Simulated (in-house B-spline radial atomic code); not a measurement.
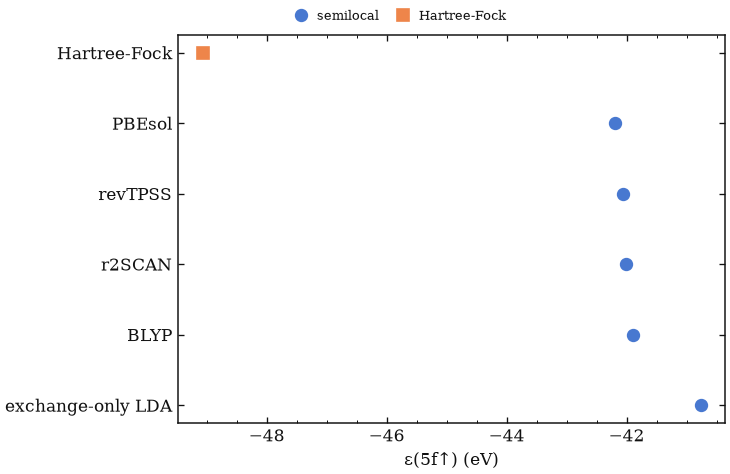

The neptunium ion Np⁴⁺ in the configuration [Rn] 5f3 (high spin). All runs are scalar-relativistic, spin-polarised and spherical, computed with an in-house B-spline radial code (spin-free X2C). Hartree-Fock is the average over the configuration. The plot shows the eigenvalue (eV) of the 5f up orbital by 6 methods.

**How much do the methods differ, and in which order?**

The deepest is Hartree-Fock (−49.1) and the shallowest exchange-only LDA (−40.8), a spread of 8.30 eV. In order (eV): Hartree-Fock (−49.1), PBEsol (−42.2), revTPSS (−42.1), r2SCAN (−42.0), BLYP (−41.9), exchange-only LDA (−40.8). On the whole, exact exchange removes self-interaction and deepens occupied levels.

Cost: 6 timed runs behind this took 0.29 to 0.65 s of wall time each (median 0.41 s), on one thread (processor not recorded).
